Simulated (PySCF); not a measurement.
```xyz
9
charge 0, multiplicity 1
C    -1.1338    0.0231   -0.1068
C     0.2744    0.4376    0.0811
F     0.4580    1.7493    0.2744
C     1.3513   -0.3478    0.0753
F     1.2421   -1.6636   -0.1124
H    -1.7349    0.2876    0.7778
H    -1.1928   -1.0603   -0.2676
H    -1.5742    0.5403   -0.9741
H     2.3706    0.0165    0.2193
```

Describe the molecule in this file.

The molecule is C3H4F2. Its SMILES string is `C/C(F)=C\F`. It has no ring. Among its groups: alkene, C–F bond. The point group is Cs. Coordination: 1 C tetrahedral; 2 C trigonal planar.

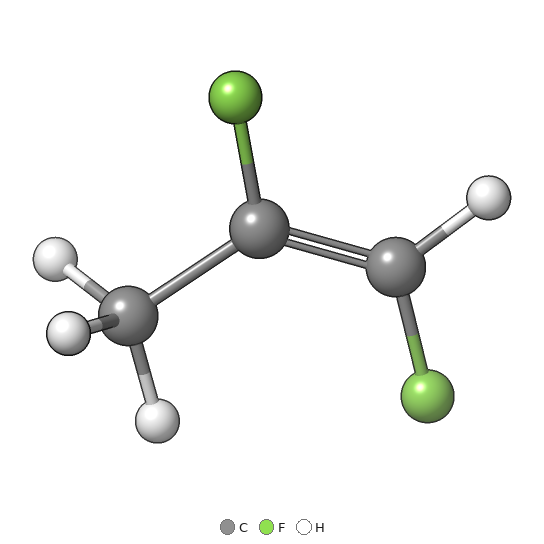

The picture comes from a calculation with PySCF.

The PySCF run behind this (9 atoms in its input) needed 21 s of wall time on one thread of Arm Neoverse V1, with a peak memory of 0.45 GiB. The host was shared, so the time is rough.
